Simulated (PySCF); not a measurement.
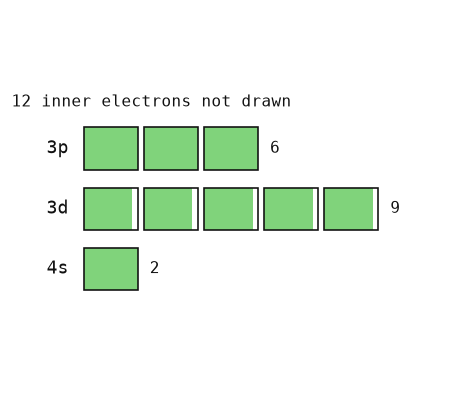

The outer shells of the nominal configuration: a box for each of the 2l + 1 orbitals, shaded by the share of the shell that is filled, with the electron count at the right.

Ni⁻: atomic calculation

System: Ni⁻, configuration 1s2 2s2 2p6 3s2 3p6 3d9 4s2, multiplicity 2.
Method: unrestricted BP86, dyall-av2z, non-relativistic, point nucleus (PySCF).

## Input file
```python
from pyscf import gto, scf, dft, mp, cc
import basis_set_exchange as bse
mol = gto.M(atom="Ni 0 0 0", charge=-1, spin=1, symmetry="D2h",
            basis=gto.basis.parse(bse.get_basis("dyall-av2z", elements=["Ni"], fmt="nwchem")))
mf = dft.UKS(mol, xc="B88,P86")
mf.irrep_nelec = {'Ag': (6, 5), 'B1g': (1, 1), 'B2g': (1, 1), 'B3g': (1, 1), 'B1u': (2, 2), 'B2u': (2, 2), 'B3u': (2, 2)}
mf.kernel()
```

The script is an equivalent of what the driver set up; the driver started from orbitals of its own, so the log can be shorter than this script's would be, and it computed the properties (radii, ⟨L²⟩, response) afterwards. It held the occupations shell by shell, which the script's counts by irreducible representation don't always enforce.

## Log (extracts)
```
damping factor = 0
level_shift factor = 0
DIIS = <class 'pyscf.scf.diis.CDIIS'>
diis_start_cycle = 1
diis_space = 10
diis_damp = 0
SCF conv_tol = 1e-09
SCF conv_tol_grad = None
number electrons alpha = 15  beta = 14
XC functionals = B88,P86
    A. D. Becke.,  Phys. Rev. A 38, 3098 (1988)
    J. P. Perdew.,  Phys. Rev. B 33, 8822 (1986)
cycle= 1 E= -1508.46192342055  delta_E= 0.0687  |g|= 0.802  |ddm|= 0.721
cycle= 2 E= -1507.67231058941  delta_E= 0.79  |g|= 2.42  |ddm|= 1.02
cycle= 3 E= -1508.55095519575  delta_E= -0.879  |g|= 0.397  |ddm|= 0.653
cycle= 4 E= -1508.58448766818  delta_E= -0.0335  |g|= 0.0898  |ddm|= 0.29
cycle= 5 E= -1508.58693547143  delta_E= -0.00245  |g|= 0.0241  |ddm|= 0.137
cycle= 6 E= -1508.58723186191  delta_E= -0.000296  |g|= 0.00101  |ddm|= 0.0405
cycle= 7 E= -1508.58723208693  delta_E= -2.25e-07  |g|= 0.000141  |ddm|= 0.00146
cycle= 8 E= -1508.58723210487  delta_E= -1.79e-08  |g|= 4.53e-05  |ddm|= 0.000414
cycle= 9 E= -1508.58723210557  delta_E= -6.98e-10  |g|= 2e-06  |ddm|= 5.81e-05
converged SCF energy = -1508.58723210557  <S^2> = 0.75439503  2S+1 = 2.0043902
```

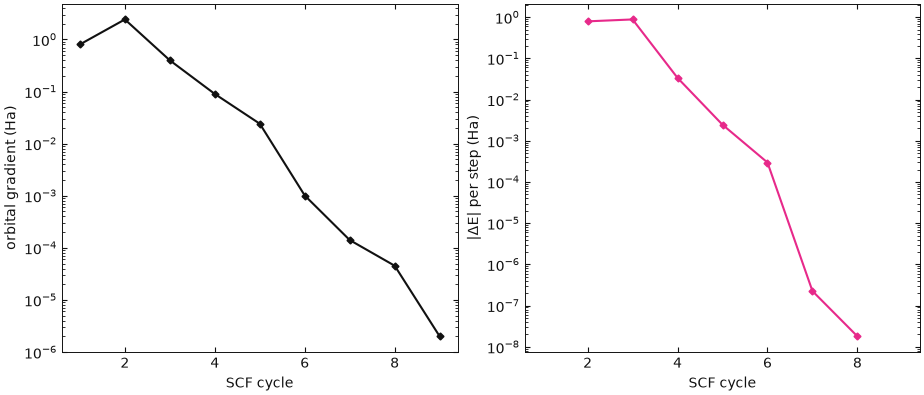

Convergence: orbital gradient and change of the energy from step to step (the smallest changes aren't drawn) against the SCF cycle. The residual comes down, with one marked jump up, by a factor of about 3, at step 2. It goes from 0.80 to 2.0×10⁻⁶ in 9 steps.

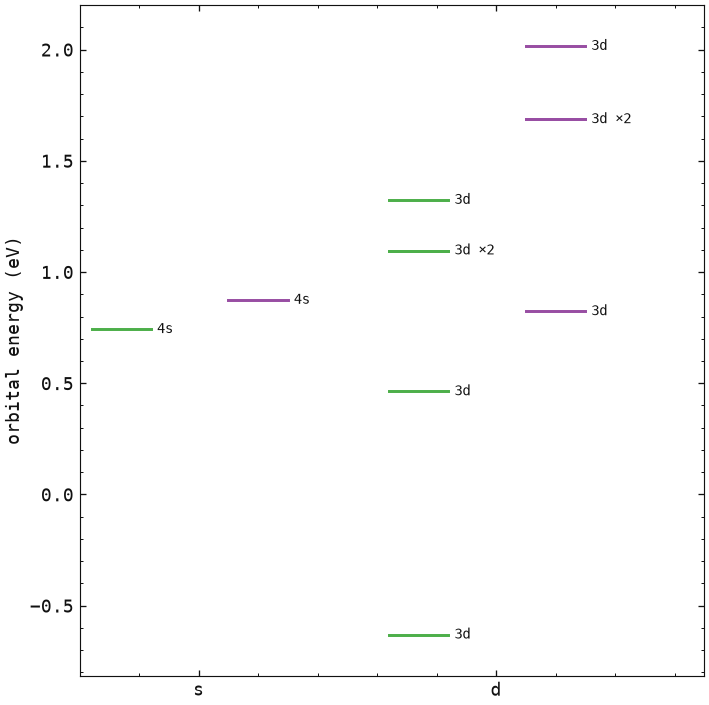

Orbital energies of the mean field, from the top down to −0.631 eV, by angular momentum, α spin at the left of each column and β at the right; ×n counts the orbitals under one label. Empty levels that the record names by l alone aren't drawn. The highest filled orbital is 3d β at 2.02 eV, the lowest empty one d β at 1.93 eV. A filled level above zero isn't a property of the atom (see the remarks).

## Key numbers

| quantity | value |
| --- | --- |
| outcome | converged; a filled orbital lies above zero |
| total energy | −1508.5872 hartree |
| kinetic energy | 1507.4114 hartree |
| ⟨S²⟩ | 0.754 |
| ⟨L²⟩ | 6.03 |
| SCF iterations | 9 |
| hardware | 1 CPU thread, shared host |
| CPU time | 2.5 s (integrals apart) |

## Notes

The highest filled orbital (3d, 2.02 eV) lies above zero. That is common for anions, where the functional's self-interaction leaves the outer electrons unbound; only the finite basis holds them, so such levels depend on it. The driver held the occupations shell by shell, and empty d levels lie below the filled 3d.
